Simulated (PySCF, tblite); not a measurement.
# C3H8S: protonation, NMR shifts, part 2 of 2

tblite 0.8.0 and PySCF 2.14.0. Atoms count from 0. Earlier steps stand in the parts before.

### 9 Relaxing the molecule at PBE0-D3(BJ)/def2-SVP

This step treats C₃H₉S+, `CCC[SH2+]`.

The job: settings as JSON, then the geometry in Å.

```
{"job": {"xc": "PBE0", "basis": "def2-SVP", "d3": "d3bj", "grid": 1, "kind": "geom"}, "charge": 1, "multiplicity": 1}
C     -1.510553    -0.164566    -0.056182
C     -0.045274    -0.557712     0.114451
C      0.830478     0.614346    -0.288981
S      2.632544     0.298004    -0.080127
H     -1.722563     0.112601    -1.084972
H     -1.767083     0.670101     0.590060
H     -2.145690    -1.004951     0.207139
H      0.170057    -1.426843    -0.510432
H      0.134672    -0.827351     1.157372
H      0.618985     1.500014     0.311902
H      0.699075     0.873451    -1.340573
H      2.563855    -0.238481     1.161378
H      2.659670    -0.920365    -0.670841
```

Log:

```text
step   0  E = -517.14804890  max force = 0.011335
step   1  E = -517.14965087  max force = 0.002569
step   2  E = -517.14967315  max force = 0.000498
step   3  E = -517.14967168  max force = 0.000184
optimisation converged
```

It took 13 s on 1 thread of Arm Neoverse V1, shared host; peak memory 0.43 GiB.

Step by step:

| step | energy from step 0 (eV) | largest force component (eV/Å) |
| --- | --- | --- |
| 0 | 0.0000 | 0.5829 |
| 1 | -0.0436 | 0.1321 |
| 2 | -0.0442 | 0.0256 |
| 3 | -0.0442 | 0.0095 |

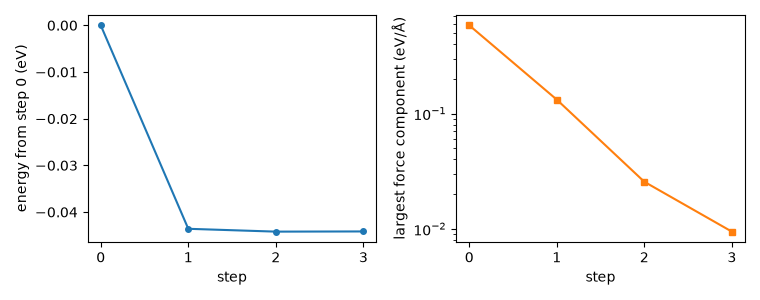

Energy and force, step by step.

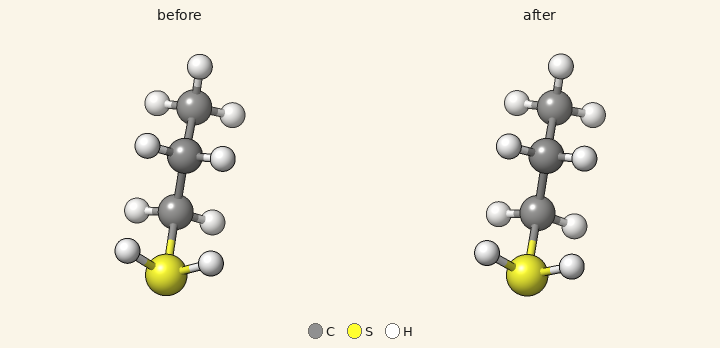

Before and after, at one scale.

Close pairs (by a distance rule), those that changed most:

| bond | before (Å) | after (Å) | change (Å) |
| --- | --- | --- | --- |
| C0–H5 | 1.086 | 1.100 | +0.014 |
| C0–H4 | 1.086 | 1.100 | +0.014 |
| C0–H6 | 1.086 | 1.099 | +0.013 |
| C2–H9 | 1.091 | 1.102 | +0.011 |
| C1–H7 | 1.092 | 1.103 | +0.011 |
| C2–H10 | 1.091 | 1.102 | +0.011 |
| C1–H8 | 1.092 | 1.103 | +0.011 |
| S3–H11 | 1.354 | 1.361 | +0.007 |

The end geometry stands in the next job.

| at the end point | value |
| --- | --- |
| point group (found at 0.08 Å tolerance) | Cs |
| rotational constants (GHz, main isotopes) | 21.867, 2.304, 2.207 |

### 10 Harmonic vibrations (C3H9S+): PBE0-D3(BJ)/def2-SVP

The job: settings as JSON, then the geometry in Å.

```
{"job": {"xc": "PBE0", "basis": "def2-SVP", "d3": "d3bj", "grid": 2, "kind": "hessian"}, "charge": 1, "multiplicity": 1}
C     -1.537665    -0.151441    -0.077456
C     -0.078676    -0.545362     0.115771
C      0.834819     0.602336    -0.264866
S      2.628668     0.264921    -0.073421
H     -1.752919     0.109490    -1.124261
H     -1.814127     0.703888     0.556699
H     -2.189026    -0.992860     0.196287
H      0.157938    -1.428339    -0.502056
H      0.098754    -0.828444     1.167269
H      0.685903     1.507035     0.347277
H      0.749714     0.901885    -1.322390
H      2.630954    -0.267251     1.178957
H      2.702775    -0.946173    -0.689494
```

Log:

```text
coarse grid: 10464 points
cycle   1  E = -517.0609682404  dE =  4.431e-01  |g| = 3.299e-01  |ddm| = 3.281e+00
cycle   2  E = -517.0632437530  dE = -2.276e-03  |g| = 3.428e-01  |ddm| = 1.030e+00
cycle   3  E = -517.0962666368  dE = -3.302e-02  |g| = 4.003e-02  |ddm| = 4.468e-01
cycle   4  E = -517.0966520902  dE = -3.855e-04  |g| = 1.330e-02  |ddm| = 5.242e-02
cycle   5  E = -517.0966953638  dE = -4.327e-05  |g| = 4.197e-03  |ddm| = 1.711e-02
cycle   6  E = -517.0966998696  dE = -4.506e-06  |g| = 9.824e-04  |ddm| = 4.952e-03
final grid: 93720 points
cycle   7  E = -517.1496699488  dE = -1.815e-05  |g| = 7.321e-03  |ddm| = 2.473e-02
cycle   8  E = -517.1496625951  dE =  7.354e-06  |g| = 8.967e-03  |ddm| = 1.661e-02
cycle   9  E = -517.1496843790  dE = -2.178e-05  |g| = 4.388e-04  |ddm| = 9.492e-03
cycle  10  E = -517.1496844290  dE = -5.006e-08  |g| = 1.415e-04  |ddm| = 6.340e-04
cycle  11  E = -517.1496844341  dE = -5.070e-09  |g| = 2.483e-05  |ddm| = 1.419e-04
cycle  12  E = -517.1496844342  dE = -1.451e-10  |g| = 7.959e-06  |ddm| = 3.175e-05
cycle  13  E = -517.1496844343  dE = -1.808e-11  |g| = 1.114e-06  |ddm| = 1.007e-05
converged SCF energy = -517.1496844343

mode    cm-1
  1     119.1
  2     199.5
  3     221.3
  4     249.3
  5     352.9
  6     638.0
  7     683.9
  8     777.2
  9     822.9
 10     906.3
 11     922.2
 12    1066.0
 13    1126.6
 14    1135.8
 15    1182.2
 16    1247.0
 17    1274.9
 18    1311.7
 19    1358.2
 20    1403.6
 21    1435.8
 22    1461.8
 23    1469.1
 24    1476.9
 25    2640.4
 26    2660.7
 27    3060.1
 28    3071.9
 29    3091.6
 30    3116.2
 31    3162.7
 32    3171.3
 33    3181.3
ZPE 299.057  H(298)-E 317.690  G(298)-E 222.625 kJ/mol  S 318.85 J/(mol K)
```

Wall time 3 min (1 thread of Arm Neoverse V1, shared host); peak memory 1.5 GiB.

Zero-point energy 299.06 kJ/mol (xTB gave 287.98).

### 11 Single point (C₃H₉S+): M06-2X/def2-TZVP

Geometry: PBE0-D3(BJ)/def2-SVP.

Settings changed since step 10:

```diff
@@ -1,2 +1,2 @@
-{"job": {"xc": "PBE0", "basis": "def2-SVP", "d3": "d3bj", "grid": 2, "kind": "hessian"}, "charge": 1, "multiplicity": 1}
+{"job": {"kind": "sp", "xc": "M06-2X", "basis": "def2-TZVP", "grid": 3}, "charge": 1, "multiplicity": 1}
 C     -1.537665    -0.151441    -0.077456
```

Log:

```text
coarse grid: 44104 points
cycle   1  E = -517.5670789844  dE =  6.472e-01  |g| = 3.443e-01  |ddm| = 2.319e+00
cycle   2  E = -517.5926287448  dE = -2.555e-02  |g| = 2.387e-01  |ddm| = 5.937e-01
cycle   3  E = -517.6066504252  dE = -1.402e-02  |g| = 4.639e-02  |ddm| = 2.199e-01
cycle   4  E = -517.6071391812  dE = -4.888e-04  |g| = 1.393e-02  |ddm| = 4.601e-02
cycle   5  E = -517.6071870122  dE = -4.783e-05  |g| = 2.587e-03  |ddm| = 1.156e-02
cycle   6  E = -517.6071887535  dE = -1.741e-06  |g| = 7.624e-04  |ddm| = 3.013e-03
final grid: 149512 points
cycle   7  E = -517.6075730800  dE = -8.286e-06  |g| = 1.676e-03  |ddm| = 1.049e-02
cycle   8  E = -517.6075733267  dE = -2.467e-07  |g| = 1.171e-03  |ddm| = 2.158e-03
cycle   9  E = -517.6075736081  dE = -2.814e-07  |g| = 1.595e-04  |ddm| = 8.094e-04
cycle  10  E = -517.6075736144  dE = -6.294e-09  |g| = 5.956e-05  |ddm| = 1.833e-04
converged SCF energy = -517.6075736144
```

It took 14 s on 1 thread of Arm Neoverse V1, shared host; peak memory 0.62 GiB.

### 12 Single point (C3H8S): M06-2X/def2-TZVP in dimethylsulfoxide

Geometry: PBE0-D3(BJ)/def2-SVP.

The job: settings as JSON, then the geometry in Å.

```
{"job": {"kind": "sp", "xc": "M06-2X", "basis": "def2-TZVP", "grid": 3, "solvent": "dimethylsulfoxide"}, "charge": 0, "multiplicity": 1}
C     -1.577634    -0.158074    -0.042190
C     -0.108964    -0.538704     0.070061
C      0.821549     0.612797    -0.274781
S      2.590177     0.190888    -0.239598
H     -1.834609     0.151961    -1.067795
H     -1.830114     0.678486     0.629021
H     -2.230245    -1.003701     0.221939
H      0.121406    -1.390452    -0.590697
H      0.111687    -0.883369     1.095331
H      0.637671     1.481767     0.377359
H      0.645133     0.954501    -1.307742
H      2.654109    -0.098920     1.078216
```

Log:

```text
final grid: 139704 points
cycle   1  E = -517.3026558378  dE = -6.244e-04  |g| = 1.317e-02  |ddm| = 1.415e-01
cycle   2  E = -517.3027050695  dE = -4.923e-05  |g| = 9.815e-03  |ddm| = 4.125e-02
cycle   3  E = -517.3027284812  dE = -2.341e-05  |g| = 2.070e-03  |ddm| = 1.038e-02
cycle   4  E = -517.3027301461  dE = -1.665e-06  |g| = 8.613e-04  |ddm| = 5.979e-03
cycle   5  E = -517.3027304238  dE = -2.777e-07  |g| = 1.984e-04  |ddm| = 2.440e-03
cycle   6  E = -517.3027304345  dE = -1.065e-08  |g| = 3.397e-05  |ddm| = 3.763e-04
cycle   7  E = -517.3027304348  dE = -3.499e-10  |g| = 1.349e-05  |ddm| = 6.920e-05
converged SCF energy = -517.3027304348
```

Run time: 15 s. Hardware: 1 thread of Arm Neoverse V1, shared host; peak memory 0.66 GiB.

### 13 Single point (C3H9S+): M06-2X/def2-TZVP in dimethylsulfoxide

Geometry: PBE0-D3(BJ)/def2-SVP.

The job: settings as JSON, then the geometry in Å.

```
{"job": {"kind": "sp", "xc": "M06-2X", "basis": "def2-TZVP", "grid": 3, "solvent": "dimethylsulfoxide"}, "charge": 1, "multiplicity": 1}
C     -1.537665    -0.151441    -0.077456
C     -0.078676    -0.545362     0.115771
C      0.834819     0.602336    -0.264866
S      2.628668     0.264921    -0.073421
H     -1.752919     0.109490    -1.124261
H     -1.814127     0.703888     0.556699
H     -2.189026    -0.992860     0.196287
H      0.157938    -1.428339    -0.502056
H      0.098754    -0.828444     1.167269
H      0.685903     1.507035     0.347277
H      0.749714     0.901885    -1.322390
H      2.630954    -0.267251     1.178957
H      2.702775    -0.946173    -0.689494
```

Log:

```text
final grid: 149512 points
cycle   1  E = -517.7079737655  dE = -2.222e-03  |g| = 2.009e-02  |ddm| = 2.399e-01
cycle   2  E = -517.7081088305  dE = -1.351e-04  |g| = 1.350e-02  |ddm| = 5.025e-02
cycle   3  E = -517.7081527430  dE = -4.391e-05  |g| = 3.190e-03  |ddm| = 1.185e-02
cycle   4  E = -517.7081567440  dE = -4.001e-06  |g| = 1.293e-03  |ddm| = 6.213e-03
cycle   5  E = -517.7081572330  dE = -4.889e-07  |g| = 2.551e-04  |ddm| = 1.919e-03
cycle   6  E = -517.7081572488  dE = -1.584e-08  |g| = 7.344e-05  |ddm| = 2.983e-04
cycle   7  E = -517.7081572503  dE = -1.501e-09  |g| = 1.771e-05  |ddm| = 1.073e-04
converged SCF energy = -517.7081572503
```

Wall time 16 s (1 thread of Arm Neoverse V1, shared host); peak memory 0.68 GiB.

### 14 Protonation: M06-2X/def2-TZVP

This step combines the energies above: geometries from PBE0-D3(BJ)/def2-SVP, zero-point and thermal terms from PBE0-D3(BJ)/def2-SVP.

The job: settings as JSON, then the geometry in Å.

```
{"job": {"kind": "pa", "geom": {"xc": "PBE0", "basis": "def2-SVP", "d3": "d3bj", "grid": 1}, "hess": 1, "level": {"xc": "M06-2X", "basis": "def2-TZVP", "grid": 3, "solvents": ["dimethylsulfoxide"]}}, "charge": 0, "multiplicity": 1}
C     -1.577634    -0.158074    -0.042190
C     -0.108964    -0.538704     0.070061
C      0.821549     0.612797    -0.274781
S      2.590177     0.190888    -0.239598
H     -1.834609     0.151961    -1.067795
H     -1.830114     0.678486     0.629021
H     -2.230245    -1.003701     0.221939
H      0.121406    -1.390452    -0.590697
H      0.111687    -0.883369     1.095331
H      0.637671     1.481767     0.377359
H      0.645133     0.954501    -1.307742
H      2.654109    -0.098920     1.078216
```

Output (the driver's rows laid out field by field):

```text
protonation site by site, M06-2X/def2-TZVP // PBE0-D3(BJ)/def2-SVP

row 1
  formula                 C3H9S
  charge                  1
  multiplicity            1
  smiles                  CCC[SH2+]
  kept                    yes
  pieces                  1
  point_group             Cs
  atom                    3
  element                 S
  electronic              813.75
  enthalpy                792.37
  free_energy             761.12
  solution                dimethylsulfoxide 1011.82
  share_gas               1.0
  share_solution          dimethylsulfoxide 1.0
```

It took 7 min on 1 thread of Arm Neoverse V1, shared host; peak memory 0.68 GiB.

Energy given off on adding a proton (kJ/mol, gas phase, 298 K for the thermal columns):

| site | product | electronic | enthalpy | free energy |
| --- | --- | --- | --- | --- |
| S3 | CCC[SH2+] | 813.8 | 792.4 | 761.1 |

Free energies in a continuum (kJ/mol, same sign; the bare proton is left unsolvated, so these are no solution acidities or basicities): dimethylsulfoxide: S3 1011.8.

### 15 NMR shifts: GIAO PBE0/pcSseg-1

Settings changed since step 14:

```diff
@@ -1,2 +1,2 @@
-{"job": {"kind": "pa", "geom": {"xc": "PBE0", "basis": "def2-SVP", "d3": "d3bj", "grid": 1}, "hess": 1, "level": {"xc": "M06-2X", "basis": "def2-TZVP", "grid": 3, "solvents": ["dimethylsulfoxide"]}}, "charge": 0, "multiplicity": 1}
+{"job": {"kind": "nmr", "xc": "PBE0", "basis": "pcSseg-1", "pop": false}, "charge": 0, "multiplicity": 1}
 C     -1.577634    -0.158074    -0.042190
```

Method: GIAO PBE0/pcSseg-1 NMR shielding, non-relativistic, gas phase.

Log:

```text
coarse grid: 9848 points
cycle   1  E = -516.9512611675  dE =  1.297e-01  |g| = 2.979e-01  |ddm| = 2.863e+00
cycle   2  E = -516.9517864695  dE = -5.253e-04  |g| = 3.125e-01  |ddm| = 5.945e-01
cycle   3  E = -516.9776145690  dE = -2.583e-02  |g| = 3.209e-02  |ddm| = 2.861e-01
cycle   4  E = -516.9778338704  dE = -2.193e-04  |g| = 1.714e-02  |ddm| = 6.471e-02
cycle   5  E = -516.9779050961  dE = -7.123e-05  |g| = 3.241e-03  |ddm| = 2.179e-02
cycle   6  E = -516.9779070664  dE = -1.970e-06  |g| = 1.355e-03  |ddm| = 3.077e-03
final grid: 88352 points
cycle   7  E = -517.0043377768  dE = -1.888e-05  |g| = 7.538e-03  |ddm| = 2.017e-02
cycle   8  E = -517.0043293664  dE =  8.410e-06  |g| = 9.415e-03  |ddm| = 1.495e-02
cycle   9  E = -517.0043520093  dE = -2.264e-05  |g| = 5.271e-04  |ddm| = 8.924e-03
cycle  10  E = -517.0043520771  dE = -6.777e-08  |g| = 1.642e-04  |ddm| = 6.947e-04
cycle  11  E = -517.0043520836  dE = -6.478e-09  |g| = 3.023e-05  |ddm| = 1.359e-04
cycle  12  E = -517.0043520838  dE = -1.974e-10  |g| = 8.155e-06  |ddm| = 3.138e-05
converged SCF energy = -517.0043520838

GIAO shielding tensors (ppm)
atom      isotropic    diamagn.    paramagn.     s11        s22        s33       span
  0 C      168.577     246.693     -78.115    157.261    162.179    186.293     29.031
  1 C      150.651     247.534     -96.883    131.421    147.593    172.939     41.518
  2 C      152.128     248.820     -96.692    130.219    153.657    172.508     42.289
  3 S      574.008    1054.369    -480.361    429.972    500.599    791.452    361.481
  4 H       30.415      29.553       0.862     26.338     28.487     36.419     10.081
  5 H       30.423      29.769       0.655     26.357     28.618     36.295      9.938
  6 H       30.066      28.619       1.447     25.546     27.341     37.310     11.764
  7 H       29.697      30.780      -1.083     25.130     30.056     33.905      8.775
  8 H       30.151      31.633      -1.482     25.299     30.911     34.242      8.943
  9 H       28.867      30.774      -1.907     22.541     29.532     34.527     11.986
 10 H       29.516      30.430      -0.915     24.033     29.393     35.121     11.088
 11 H       29.834      29.185       0.649     22.859     28.198     38.446     15.588
```

Wall time 6.2 s (1 thread of Arm Neoverse V1, shared host); peak memory 0.54 GiB.

Shifts follow as δ = σ(reference) − σ, with reference shieldings (ppm) from runs at the same level and on the same kind of geometry: 1H TMS 31.27, 13C TMS 184.4, 33S CS2 496. The references are single molecules in the gas phase. Atoms listed in one row are averaged.

| atoms | environment | σ (ppm) | δ (ppm) | δ scaled to CDCl3 |
| --- | --- | --- | --- | --- |
| C1 | sp3 CH2 | 150.7 | 33.8 | 32.3 |
| C2 | sp3 CH2 bonded to S | 152.1 | 32.3 | 27.3 |
| C0 | methyl carbon | 168.6 | 15.8 | 14.9 |
| H9, H10 | hydrogen on an sp3 CH2 bonded to S | 29.19 | 2.08 | 2.18 |
| H11 | hydrogen on a thiol sulfur | 29.83 | 1.43 | – |
| H7, H8 | hydrogen on an sp3 CH2 | 29.92 | 1.34 | 1.49 |
| H4, H5, H6 | hydrogen on a methyl carbon | 30.30 | 0.97 | 1.13 |
| S3 | thiol sulfur | 574 | -78 | – |

The scaled column applies a straight-line fit of computed shieldings to shifts measured in CDCl3, with any fitted terms for Cl, Br or S neighbours (root-mean-square error 0.21 ppm for H, 2.0 ppm for C).

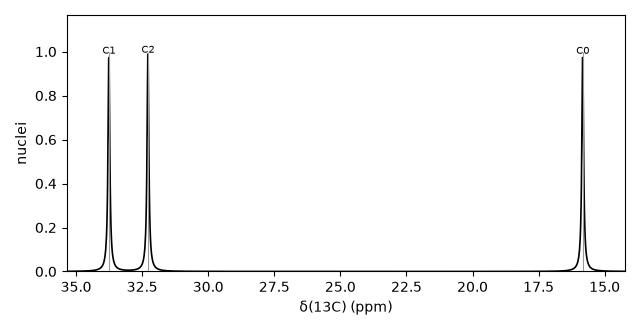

13C lines at the computed shifts, without couplings. Lines are broadened to a width of 0.08 ppm (Lorentzian).

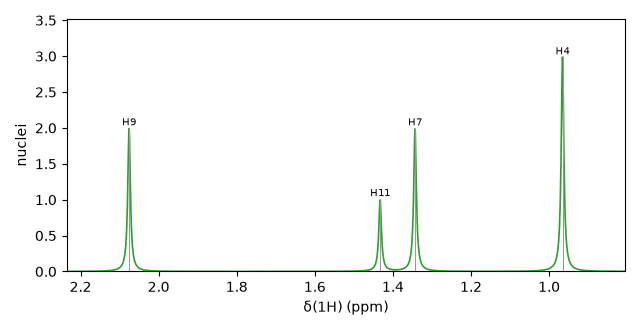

1H lines at the computed shifts, without couplings. Lines are broadened to a width of 0.01 ppm (Lorentzian).

### 16 NMR shifts (C₃H₉S+): GIAO PBE0/pcSseg-1

The job: settings as JSON, then the geometry in Å.

```
{"job": {"kind": "nmr", "xc": "PBE0", "basis": "pcSseg-1", "pop": false}, "charge": 1, "multiplicity": 1}
C     -1.537665    -0.151441    -0.077456
C     -0.078676    -0.545362     0.115771
C      0.834819     0.602336    -0.264866
S      2.628668     0.264921    -0.073421
H     -1.752919     0.109490    -1.124261
H     -1.814127     0.703888     0.556699
H     -2.189026    -0.992860     0.196287
H      0.157938    -1.428339    -0.502056
H      0.098754    -0.828444     1.167269
H      0.685903     1.507035     0.347277
H      0.749714     0.901885    -1.322390
H      2.630954    -0.267251     1.178957
H      2.702775    -0.946173    -0.689494
```

Method: GIAO PBE0/pcSseg-1 NMR shielding, non-relativistic, gas phase.

Log:

```text
coarse grid: 10464 points
cycle   1  E = -517.2494064684  dE =  4.753e-01  |g| = 3.498e-01  |ddm| = 2.931e+00
cycle   2  E = -517.2493823752  dE =  2.409e-05  |g| = 3.755e-01  |ddm| = 8.620e-01
cycle   3  E = -517.2868614700  dE = -3.748e-02  |g| = 4.157e-02  |ddm| = 3.999e-01
cycle   4  E = -517.2872609916  dE = -3.995e-04  |g| = 1.445e-02  |ddm| = 4.857e-02
cycle   5  E = -517.2873092990  dE = -4.831e-05  |g| = 4.622e-03  |ddm| = 1.560e-02
cycle   6  E = -517.2873145661  dE = -5.267e-06  |g| = 1.114e-03  |ddm| = 4.398e-03
final grid: 93720 points
cycle   7  E = -517.3135152357  dE = -2.066e-05  |g| = 7.506e-03  |ddm| = 2.098e-02
cycle   8  E = -517.3135071858  dE =  8.050e-06  |g| = 9.334e-03  |ddm| = 1.370e-02
cycle   9  E = -517.3135294844  dE = -2.230e-05  |g| = 4.304e-04  |ddm| = 7.985e-03
cycle  10  E = -517.3135295290  dE = -4.455e-08  |g| = 1.568e-04  |ddm| = 5.467e-04
cycle  11  E = -517.3135295350  dE = -5.979e-09  |g| = 2.933e-05  |ddm| = 1.288e-04
cycle  12  E = -517.3135295351  dE = -1.939e-10  |g| = 7.123e-06  |ddm| = 2.811e-05
converged SCF energy = -517.3135295351

GIAO shielding tensors (ppm)
atom      isotropic    diamagn.    paramagn.     s11        s22        s33       span
  0 C      169.709     246.318     -76.608    158.976    163.250    186.902     27.925
  1 C      151.179     251.200    -100.022    130.504    149.035    173.998     43.494
  2 C      144.801     255.527    -110.726    115.360    147.023    172.021     56.660
  3 S      499.711    1053.587    -553.876    394.980    487.034    617.119    222.139
  4 H       29.841      29.145       0.695     25.370     27.848     36.304     10.933
  5 H       29.835      29.246       0.589     25.363     27.834     36.307     10.944
  6 H       29.255      27.864       1.391     24.507     26.233     37.024     12.518
  7 H       29.357      32.148      -2.790     24.486     29.597     33.989      9.503
  8 H       29.367      32.285      -2.918     24.495     29.619     33.989      9.494
  9 H       28.078      30.823      -2.746     22.641     27.924     33.669     11.027
 10 H       28.075      30.687      -2.612     22.647     27.907     33.670     11.023
 11 H       25.886      26.587      -0.702     20.739     22.630     34.287     13.548
 12 H       25.883      26.506      -0.623     20.738     22.629     34.281     13.543
```

Wall time 7.4 s (1 thread of Arm Neoverse V1, shared host); peak memory 0.56 GiB.

Shifts follow as δ = σ(reference) − σ, with reference shieldings (ppm) from runs at the same level and on the same kind of geometry: 1H TMS 31.27, 13C TMS 184.4, 33S CS2 496. The references are single molecules in the gas phase. Atoms listed in one row are averaged.

| atoms | environment | σ (ppm) | δ (ppm) |
| --- | --- | --- | --- |
| C2 | sp3 CH2 bonded to S | 144.8 | 39.6 |
| C1 | sp3 CH2 | 151.2 | 33.2 |
| C0 | methyl carbon | 169.7 | 14.7 |
| H11, H12 | hydrogen on a sulfur bonded to C | 25.88 | 5.38 |
| H9, H10 | hydrogen on an sp3 CH2 bonded to S | 28.08 | 3.19 |
| H7, H8 | hydrogen on an sp3 CH2 | 29.36 | 1.90 |
| H4, H5, H6 | hydrogen on a methyl carbon | 29.64 | 1.62 |
| S3 | sulfur bonded to C, 2 H | 500 | -4 |

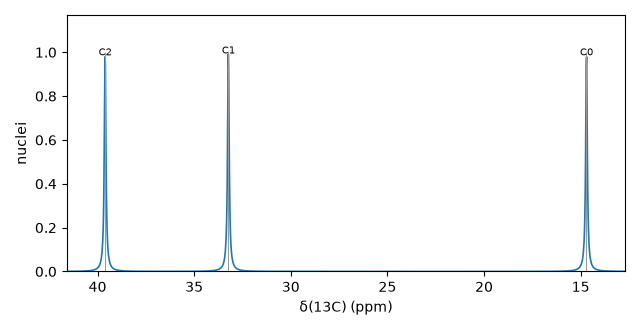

13C lines at the computed shifts, without couplings. Lines are broadened to a width of 0.10 ppm (Lorentzian).

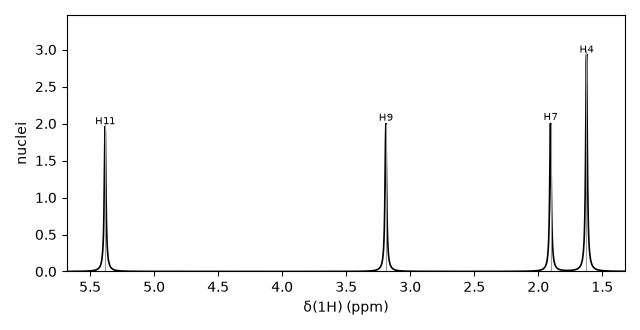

1H lines at the computed shifts, without couplings. Lines are broadened to a width of 0.02 ppm (Lorentzian).

### 17 Spectra of the species

The job: settings as JSON, then the geometry in Å.

```
{"job": {"kind": "pa", "geom": {"xc": "PBE0", "basis": "def2-SVP", "d3": "d3bj", "grid": 1}, "hess": 1, "level": {"xc": "M06-2X", "basis": "def2-TZVP", "grid": 3, "solvents": ["dimethylsulfoxide"]}, "spectra": true}, "charge": 0, "multiplicity": 1}
C     -1.577634    -0.158074    -0.042190
C     -0.108964    -0.538704     0.070061
C      0.821549     0.612797    -0.274781
S      2.590177     0.190888    -0.239598
H     -1.834609     0.151961    -1.067795
H     -1.830114     0.678486     0.629021
H     -2.230245    -1.003701     0.221939
H      0.121406    -1.390452    -0.590697
H      0.111687    -0.883369     1.095331
H      0.637671     1.481767     0.377359
H      0.645133     0.954501    -1.307742
H      2.654109    -0.098920     1.078216
```

Log:

```text
nmr CCCS +0: GIAO PBE0/pcSseg-1 NMR shielding, non-relativistic, gas phase
nmr CCC[SH2+] +1: GIAO PBE0/pcSseg-1 NMR shielding, non-relativistic, gas phase
```

It took 14 s on 1 thread of Arm Neoverse V1, shared host; peak memory 0.56 GiB.

This step only lists the spectra that were run on the species above.

### 18 Results

This closing draws on all 2 parts.

| quantity | value |
| --- | --- |
| strongest single infrared mode (GFN2-xTB) | 2433 cm⁻¹, 136 km/mol |
| zero-point energy (GFN2-xTB) | 63.6 kcal/mol |
| point group | C1 |
| rotational constants (main isotopes) | 24.08, 2.34, 2.25 GHz |
| surface potential, least and greatest | -1.03 V and 1.04 V |
| proton affinity (−ΔH), S3 (M06-2X/def2-TZVP) | 792.4 kJ/mol |
| 13C shifts against TMS (PBE0/pcSseg-1) | 33.8, 32.3, 15.8 ppm |
| 1H shifts against TMS (PBE0/pcSseg-1, means over atoms taken as alike) | 2.08, 1.43, 1.34, 0.97 ppm |
| 33S shifts against CS2 (PBE0/pcSseg-1) | -78 ppm |

**Reading.** All 30 modes are real, so the xTB geometry is a minimum. The strongest single mode, at 2433 cm⁻¹, moves mainly H11. GFN2-xTB is a fitted tight-binding method: band positions and strengths are rough. Its intensities can rank the bands wrongly. Over 3 steps the energy fell by 0.039 eV; of the close pairs, S3–H11 changed most, 1.332 to 1.351 Å (PBE0/def2-SVP). The proton affinity (−ΔH) at S3 is 792.4 kJ/mol at M06-2X/def2-TZVP; zero-point and thermal terms move it by -21.4 kJ/mol from the electronic value. At PBE0/pcSseg-1: The largest span, 361 ppm, is at S3, where the paramagnetic term is -480 ppm.
